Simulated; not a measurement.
GaH4ClO2: geometry relaxation

The run: geometry relaxation of GaH4ClO2. Method and program: RKS PBE0-D4/def2-SVP.

The input holds or restrains some coordinates. It belongs to a series of runs on one base structure; here: pulled along the bonds that form and break, towards end A.

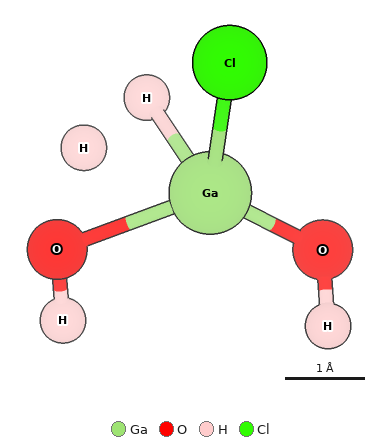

Fig. 1: The structure as given in the input (ball-and-stick view, seen at a tilt). Sticks mark near contacts.

**The input**
```yaml
crystal:
  periodic: [false, false, false]
  atoms:
    - { symbol: Ga, position_ang: [0.0, 0.0, 0.0] }
    - { symbol: O, position_ang: [0.0, 0.0, 2.14] }
    - { symbol: H, position_ang: [-0.9095, -0.2814, 2.4771] }
    - { symbol: Cl, position_ang: [1.9398, 0.0, -1.12] }
    - { symbol: O, position_ang: [-1.5501, 0.0, -0.895] }
    - { symbol: H, position_ang: [-2.0598, -0.8467, -0.6865] }
    - { symbol: H, position_ang: [0.3988, 1.7292, 0.5897] }
    - { symbol: H, position_ang: [0.3085, 1.3378, 1.5381] }
basis:
  gaussian: { orbitals: def2-SVP }
hamiltonian:
  xc: pbe0
  dispersion: d4
relax:
  f_tol: 0.15
  max_steps: 25
  restrain:
    - { distance: [0, 6], at: 2.77, k: 30.0 }
    - { distance: [7, 1], at: 2.21, k: 30.0 }
    - { distance: [0, 1], at: 1.79, k: 30.0 }
    - { distance: [7, 6], at: 0.66, k: 30.0 }
output:
  orbitals: {}
```

Launch command:
```bash
dft run input.yaml --threads 2 --pin off --max-ram 3072MiB --backend cpu --events-out ev --progress --plain --runs-dir out
```

**Log**
```
The last accepted step is kept in [file] (removed where the run ends without a failure and the disk answers)
Engine: dft, x86_64-unknown-linux-gnu
Functional definition: PBE0
  parameter a = 0.25
  parameter kappa = 0.804
  parameter beta = 0.06672455060314922
  exchange = (1 - a)*pbe_x(kappa = kappa, mu = beta*pi^2/3) + a*exact_x
  correlation = pbe_c(beta = beta)
1001 factors; integrals over basis functions are off by at most 3.3e-4 eV
mean field evaluation 1: about -69022.2892 eV, gradient 7.0e1 eV
mean field evaluation 2: about -68992.3383 eV, gradient 1.4e2 eV
mean field evaluation 4: about -69030.9090 eV, gradient 9.3e0 eV
mean field evaluation 8: about -69031.0807 eV, gradient 1.9e-1 eV
mean field evaluation 16: about -69031.0808 eV, gradient 1.6e-5 eV
mean field -69031.08075559 eV, -2536.8454268207 hartree, gradient 1.6e-5 eV, S^2 0.000000; 0 other end points of the search recorded, 0 dependent functions left out
the calculation of the forces begins
reference -69031.08078383 eV, -2536.8454278586 hartree; 34, 34 occupied and 64, 64 virtual orbitals, 1001 factors
relax step   1: F+E_penalty+E_count = -69031.22184139 eV  Δ(F+E_penalty+E_count) = +0.000e0 eV  max|allowed force component| = 2.082e0 eV/Å  E_restraint = 23.62202312 eV  max|allowed force component, restraints' pulls added| = 2.383e1 eV/Å  Δτ_max = 0.0000 Å  (26 SCF iters, accepted)
  distance Ga 0 - H 6 = 1.8700 Å
  distance H 7 - O 1 = 1.4991 Å
  distance Ga 0 - O 1 = 2.1400 Å
  distance H 7 - H 6 = 1.0300 Å
these checks for a lower state are left out or cut short: starts, cluster_reference, orbital_swaps, neighbouring_geometries, increment
1001 factors; integrals over basis functions are off by at most 3.1e-4 eV
mean field -69031.65394108 eV, -2536.8664909992 hartree, gradient 7.2e-5 eV, S^2 0.000000; 0 other end points of the search recorded, 0 dependent functions left out
[... from here on the field's lines of each further geometry are left out, up to the last ...]
relax step   2: F+E_penalty+E_count = -69031.78696876 eV  Δ(F+E_penalty+E_count) = -5.651e-1 eV  max|allowed force component| = 2.226e0 eV/Å  E_restraint = 9.72828461 eV  max|allowed force component, restraints' pulls added| = 1.575e1 eV/Å  Δτ_max = 0.1949 Å  (31 SCF iters, accepted)
relax step   3: F+E_penalty+E_count = -69032.14820080 eV  Δ(F+E_penalty+E_count) = -3.612e-1 eV  max|allowed force component| = 2.015e0 eV/Å  E_restraint = 1.81630298 eV  max|allowed force component, restraints' pulls added| = 8.649e0 eV/Å  Δτ_max = 0.1946 Å  (31 SCF iters, accepted)
relax step   4: F+E_penalty+E_count = -69032.59900505 eV  Δ(F+E_penalty+E_count) = -4.508e-1 eV  max|allowed force component| = 1.680e0 eV/Å  E_restraint = 0.06888308 eV  max|allowed force component, restraints' pulls added| = 1.816e0 eV/Å  Δτ_max = 0.1945 Å  (29 SCF iters, accepted)
relax step   5: F+E_penalty+E_count = -69032.77172659 eV  Δ(F+E_penalty+E_count) = -1.727e-1 eV  max|allowed force component| = 1.550e0 eV/Å  E_restraint = 0.05820980 eV  max|allowed force component, restraints' pulls added| = 6.782e-1 eV/Å  Δτ_max = 0.1986 Å  (29 SCF iters, accepted)
relax step   6: F+E_penalty+E_count = -69032.82662324 eV  Δ(F+E_penalty+E_count) = -5.490e-2 eV  max|allowed force component| = 1.055e0 eV/Å  E_restraint = 0.07891515 eV  max|allowed force component, restraints' pulls added| = 7.351e-1 eV/Å  Δτ_max = 0.0840 Å  (26 SCF iters, accepted)
relax step   7: F+E_penalty+E_count = -69032.84512839 eV  Δ(F+E_penalty+E_count) = -1.851e-2 eV  max|allowed force component| = 1.497e0 eV/Å  E_restraint = 0.05506280 eV  max|allowed force component, restraints' pulls added| = 1.670e-1 eV/Å  Δτ_max = 0.2000 Å  (28 SCF iters, accepted)
relax step   8: F+E_penalty+E_count = -69032.86327486 eV  Δ(F+E_penalty+E_count) = -1.815e-2 eV  max|allowed force component| = 1.391e0 eV/Å  E_restraint = 0.05802421 eV  max|allowed force component, restraints' pulls added| = 1.530e-1 eV/Å  Δτ_max = 0.1998 Å  (28 SCF iters, accepted)
the calculation of the forces begins
reference -69032.73072492 eV, -2536.9060620754 hartree; 34, 34 occupied and 64, 64 virtual orbitals, 1001 factors
relax step   9: F+E_penalty+E_count = -69032.86477160 eV  Δ(F+E_penalty+E_count) = -1.497e-3 eV  max|allowed force component| = 1.387e0 eV/Å  E_restraint = 0.05689525 eV  max|allowed force component, restraints' pulls added| = 4.070e-2 eV/Å  Δτ_max = 0.0684 Å  (27 SCF iters, accepted)
```

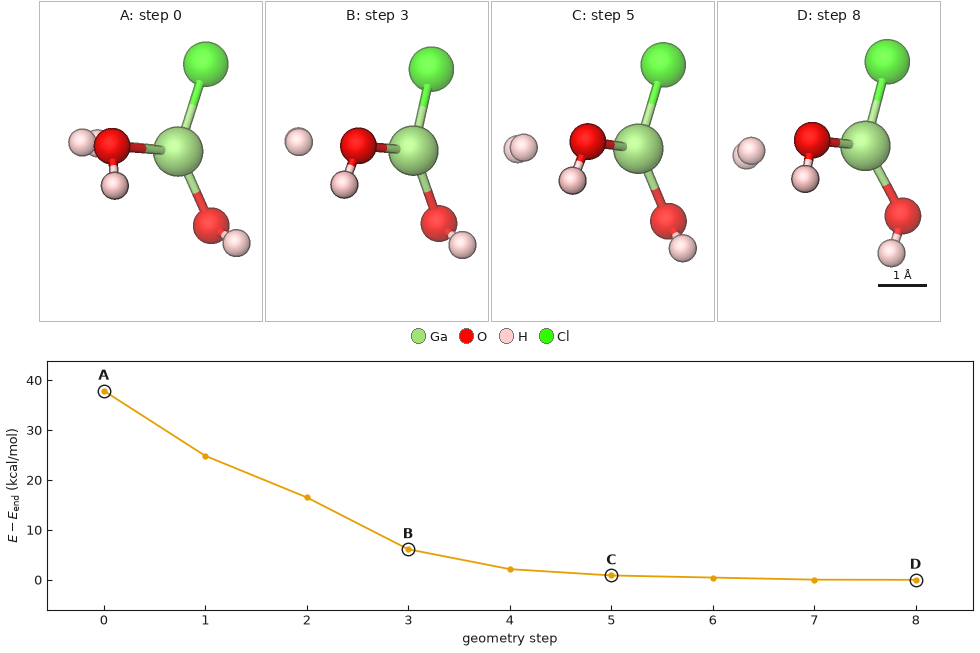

Fig. 2: Frames of the restrained relaxation (ball-and-stick view, seen at a tilt) above the curves, on which the letters mark them (the first geometry is step 0 here and step 1 in the log).

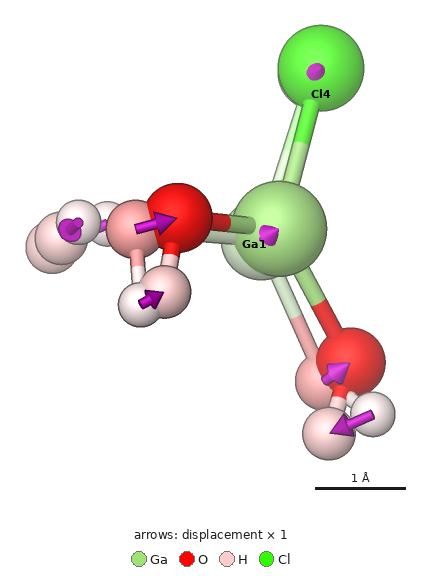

Fig. 3: Start (faint) and end (solid) with the displacements as pink arrows, at true length (ball-and-stick view, seen at a tilt). The two geometries are laid on each other by the best rigid fit. The largest move after the best rigid fit is that of H7, 0.68 Å. Largest moves by element: H 0.68 Å, O 0.49 Å, Ga 0.34 Å, Cl 0.32 Å. Distances before and after: Ga1–H7 1.870 → 2.771 Å, Ga1–O2 2.140 → 1.785 Å, H7–H8 1.030 → 0.721 Å, Ga1–Cl4 2.240 → 2.122 Å. New bonds form: H7–H8 (1.03 → 0.72 Å). Among the angles that change: Ga1–O5–H6 109.5° → 115.2°, O2–Ga1–O5 120.0° → 125.0°, O2–Ga1–Cl4 120.0° → 117.4°. Over 8 geometry steps the energy falls by 37.9 kcal/mol. Largest force component: 2.1 eV/Å at the start, 1.4 eV/Å at the end. (Atoms are counted from 1 in the order of the input.)

```
  distance Ga 0 - H 6 = 2.7705 Å
  distance H 7 - O 1 = 2.2176 Å
  distance Ga 0 - O 1 = 1.7851 Å
  distance H 7 - H 6 = 0.7209 Å
1001 factors; integrals over basis functions are off by at most 7.1e-4 eV
mean field -69032.73069752 eV, -2536.9060610683 hartree, gradient 1.6e-5 eV, S^2 0.000000; 1 other end points of the search recorded, 0 dependent functions left out
the calculation of the forces begins
reference -69032.73072492 eV, -2536.9060620754 hartree; 34, 34 occupied and 64, 64 virtual orbitals, 1001 factors
Total energy: -69032.86479900 eV, -2536.9109892069 hartree
Atom 0 at     0.060340    -0.325716     0.058676 Å, force     0.041494    -0.007401     0.128441 eV/Å
Atom 1 at     0.082732    -0.386911     1.842565 Å, force    -0.004803    -0.198786    -0.098045 eV/Å
Atom 2 at    -0.784803    -0.449792     2.255060 Å, force    -0.014746    -0.013671     0.014496 eV/Å
Atom 3 at     1.932370    -0.293300    -0.939144 Å, force    -0.021495    -0.013712     0.005224 eV/Å
Atom 4 at    -1.403223    -0.341272    -0.939411 Å, force    -0.003329     0.014850    -0.005317 eV/Å
Atom 5 at    -2.232597    -0.348675    -0.451198 Å, force    -0.006584    -0.011013    -0.000658 eV/Å
Atom 6 at     0.242920     2.315880     0.873838 Å, force     0.037379     1.387441    -1.184361 eV/Å
Atom 7 at     0.229961     1.768685     1.343013 Å, force    -0.027916    -1.157708     1.140219 eV/Å
Dipole moment:    -0.649249     0.015069     0.362650 e Å
```

**Trajectory as extended XYZ (Å, eV, eV/Å), 9 frames, from step=1 to step=9**
```
8
Properties=species:S:1:pos:R:3:forces:R:3 step=1 energy=-69031.22184
Ga    0.0000    0.0000    0.0000    1.3281   1.1397   1.5209
O     0.0000    0.0000    2.1400   -1.4359  -0.7496  -1.8241
H    -0.9095   -0.2814    2.4771    1.6840   0.7288  -0.4980
Cl    1.9398    0.0000   -1.1200   -1.0946  -0.4412   0.6556
O    -1.5501    0.0000   -0.8950   -0.7354  -2.0825   0.8467
H    -2.0598   -0.8467   -0.6865    0.8370   1.7437  -0.5341
H     0.3988    1.7292    0.5897   -0.1016  -0.1723   1.6231
H     0.3085    1.3378    1.5381   -0.4816  -0.1666  -1.7901
8
Properties=species:S:1:pos:R:3:forces:R:3 step=2 energy=-69031.78697
Ga   -0.0198   -0.1521    0.0353    1.2939   1.0582   2.0377
O    -0.0229   -0.1150    2.0862   -0.6715  -0.9021  -2.2257
H    -0.9104   -0.2809    2.4783    0.7360   0.0408  -0.5265
Cl    1.9248   -0.0069   -1.1107   -1.4266  -0.3739   0.9256
O    -1.5503   -0.0148   -0.8860   -0.1541  -1.3604   0.5841
H    -2.0607   -0.8384   -0.6919    0.2258   0.9898  -0.3620
H     0.4331    1.8811    0.7068   -0.0197  -0.1247   0.7587
H     0.3340    1.4659    1.4254    0.0160   0.6723  -1.1918
8
Properties=species:S:1:pos:R:3:forces:R:3 step=3 energy=-69032.14820
Ga   -0.0388   -0.3119    0.0937    1.0720   1.4014   1.1426
O    -0.0479   -0.2583    2.0068   -0.1681  -0.7126  -1.7592
H    -0.9105   -0.2912    2.4642    0.4154  -0.0665  -0.6349
Cl    1.8905   -0.0142   -1.0865   -1.5307  -0.5133   1.1025
O    -1.5394   -0.0318   -0.8749    0.4980  -0.9288   0.6113
H    -2.0663   -0.8284   -0.6970   -0.3303   0.3526  -0.2770
H     0.4633    2.0293    0.7735    0.3631   1.5251  -2.0145
H     0.3769    1.6454    1.3636   -0.3193  -1.0581   1.8293
8
Properties=species:S:1:pos:R:3:forces:R:3 step=4 energy=-69032.59900
Ga   -0.0412   -0.3656    0.1235    0.5973   1.1024  -0.5580
O    -0.0335   -0.3654    1.9045   -0.3966  -0.4423   0.3198
H    -0.8851   -0.2964    2.3798    0.5766  -0.0890  -0.5735
Cl    1.8162   -0.0736   -1.0111   -0.7538  -0.3830   0.6329
O    -1.5177   -0.0823   -0.8618    0.2676  -0.7103   0.4149
H    -2.0997   -0.8361   -0.6918   -0.3003   0.2337  -0.1967
H     0.5005    2.2096    0.8363    0.3674   1.5458  -1.6801
H     0.3881    1.7487    1.3640   -0.3582  -1.2572   1.6407
8
Properties=species:S:1:pos:R:3:forces:R:3 step=5 energy=-69032.77173
Ga   -0.0122   -0.2610    0.0792    0.4579   0.0929  -0.2952
O     0.0337   -0.4154    1.8561   -0.2020  -0.1822   0.0382
H    -0.8037   -0.2710    2.3223    0.2240  -0.0777  -0.2543
Cl    1.8691   -0.2646   -0.9978   -0.5702  -0.0097   0.3960
O    -1.5031   -0.1141   -0.8928   -0.0224  -0.4073   0.2652
H    -2.1509   -0.7880   -0.6317    0.0827   0.3291  -0.1189
H     0.4471    2.3082    0.9562    0.4785   1.5505  -1.1525
H     0.2477    1.7447    1.3519   -0.4486  -1.2955   1.1214
8
Properties=species:S:1:pos:R:3:forces:R:3 step=6 energy=-69032.82662
Ga    0.0088   -0.2894    0.0621    0.1439   0.1605  -0.1402
O     0.0467   -0.4084    1.8394   -0.1714  -0.2275   0.0960
H    -0.7989   -0.2743    2.2909    0.1907  -0.0651  -0.1979
Cl    1.8731   -0.2934   -0.9877   -0.2180  -0.0170   0.1786
O    -1.4773   -0.1331   -0.9116   -0.2248  -0.5226   0.3185
H    -2.1729   -0.7357   -0.5920    0.2537   0.4304  -0.2009
H     0.3649    2.3184    0.9418    0.1300   1.0554  -0.8511
H     0.2833    1.7548    1.4005   -0.1040  -0.8141   0.7972
8
Properties=species:S:1:pos:R:3:forces:R:3 step=7 energy=-69032.84513
Ga    0.0366   -0.2680    0.0321   -0.0601  -0.1439   0.1375
O     0.0635   -0.4036    1.8122   -0.0075  -0.1731  -0.1007
H    -0.8053   -0.3526    2.2227   -0.0448  -0.0113   0.0472
Cl    1.9258   -0.3045   -0.9286   -0.0162   0.0495  -0.0587
O    -1.4550   -0.2407   -0.9340   -0.0523  -0.0997   0.1095
H    -2.2310   -0.5868   -0.4717    0.1670   0.1436  -0.0951
H     0.3099    2.3346    0.9389    0.0700   1.4967  -1.1399
H     0.2832    1.7604    1.3719   -0.0561  -1.2619   1.1002
8
Properties=species:S:1:pos:R:3:forces:R:3 step=8 energy=-69032.86327
Ga    0.0687   -0.3184    0.0581    0.0659  -0.0238   0.0533
O     0.0993   -0.3931    1.8419   -0.0492  -0.2104  -0.1169
H    -0.7717   -0.4231    2.2522    0.0103  -0.0059   0.0189
Cl    1.9308   -0.3575   -0.9628   -0.0346   0.0164   0.0414
O    -1.3941   -0.2743   -0.9451   -0.1002  -0.0475   0.1530
H    -2.2152   -0.3888   -0.4503    0.0873   0.0420  -0.1005
H     0.2187    2.3229    0.8929    0.0594   1.3911  -1.1640
H     0.1912    1.7713    1.3565   -0.0389  -1.1619   1.1147
8
Properties=species:S:1:pos:R:3:forces:R:3 step=9 energy=-69032.86477
Ga    0.0603   -0.3257    0.0587    0.0415  -0.0074   0.1284
O     0.0827   -0.3869    1.8426   -0.0048  -0.1988  -0.0980
H    -0.7848   -0.4498    2.2551   -0.0147  -0.0137   0.0145
Cl    1.9324   -0.2933   -0.9391   -0.0215  -0.0137   0.0052
O    -1.4032   -0.3413   -0.9394   -0.0033   0.0149  -0.0053
H    -2.2326   -0.3487   -0.4512   -0.0066  -0.0110  -0.0007
H     0.2429    2.3159    0.8738    0.0374   1.3874  -1.1844
H     0.2300    1.7687    1.3430   -0.0279  -1.1577   1.1402
```

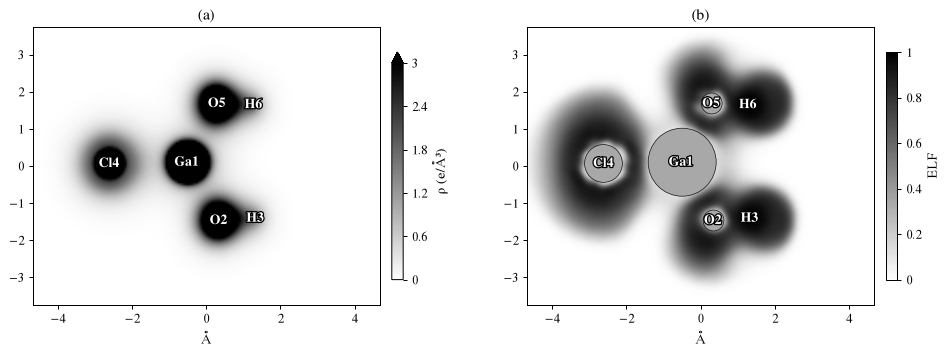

Fig. 4: (a) total electron density; (b) electron localisation function on the plane of atoms Ga1, O5 and H6. Grey discs, where drawn, cover atomic cores. The section cuts through Ga, O, H and Cl sites. Ga–O (1.77 Å): ρ is about 0.9 e/Å³ halfway; the ELF peaks at about 0.85 in the valence shell of O, 0.6 Å from its nucleus, and is about 0.25 at the midpoint. Ga–Cl (2.12 Å): ρ at the midpoint is about 0.72 e/Å³; the ELF peaks at about 0.80 in the valence shell of Cl, 0.8 Å from its nucleus, and is about 0.55 at the midpoint.

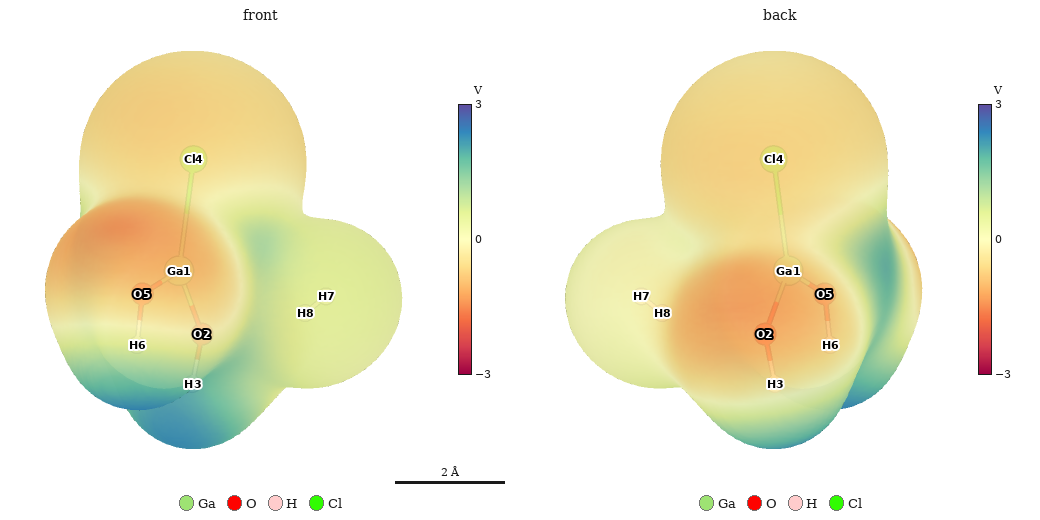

Fig. 5: The electrostatic potential painted on the density surface at 0.001 e/bohr³, seen at a tilt and from behind; the colour scale runs from red (negative) to blue (positive).

**Key numbers**

| quantity | value |
| --- | --- |
| outcome | converged under the restraints of the input |
| total energy | −69032.8648 eV |
| mean-field energy | −69032.7307 eV |
| largest force (length of the vector) at the end, held atoms and coordinates included | 1.825 eV/Å |
| hardware | 2 threads of Intel Xeon (Granite Rapids), 32 GiB of memory available, shared host |
| wall time | 17 s (CPU time 32 s) |
| peak memory | 0.23 GiB |
